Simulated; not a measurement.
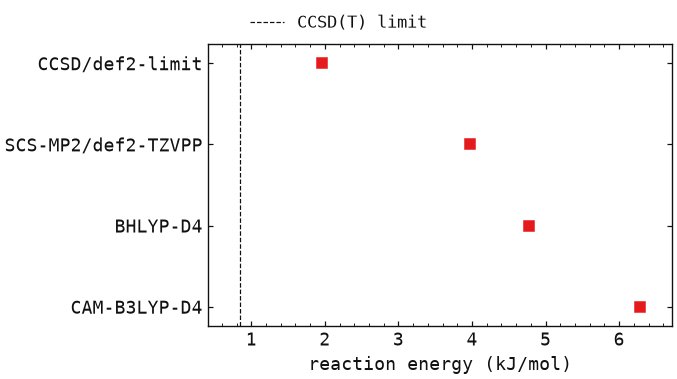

Electronic reaction energy of BHF₂ (FBF) + GeH₄O ([OH][GeH3]) → BGeH₄OF (FB[O][GeH3]) + HF (F) (SMILES in brackets) at several levels (functionals in def2-TZVPP unless a basis is named), isolated molecules at PBE0-D4 triple-zeta geometries, minima by their frequencies, no zero-point or thermal terms. The line is frozen-core CCSD(T) at the basis limit (MP2 extrapolated from triple and quadruple zeta, plus CCSD(T) less MP2 in a smaller set). The distance of SCS-MP2/def2-TZVPP to the limit includes basis error.

Q: What do zero-point energy and temperature add?

A: Zero-point change −3.6 kJ/mol; at 298.15 K and 1 bar the CCSD(T) limit plus thermal terms gives an enthalpy of reaction of 0.2 and a free energy of 4.2 kJ/mol (harmonic PBE0-D4 modes, ideal gas).

Q: Which level comes closest to the line (CCSD(T) limit), and which misses most?

A: Closest CCSD/def2-limit (2.0 kJ/mol), against 0.8 kJ/mol; farthest CAM-B3LYP-D4 (6.3 kJ/mol).

Note: no scalar relativity up to krypton; outer-core shells are correlated without core-valence functions, which makes the correlated values less sure; one conformer of each flexible molecule.
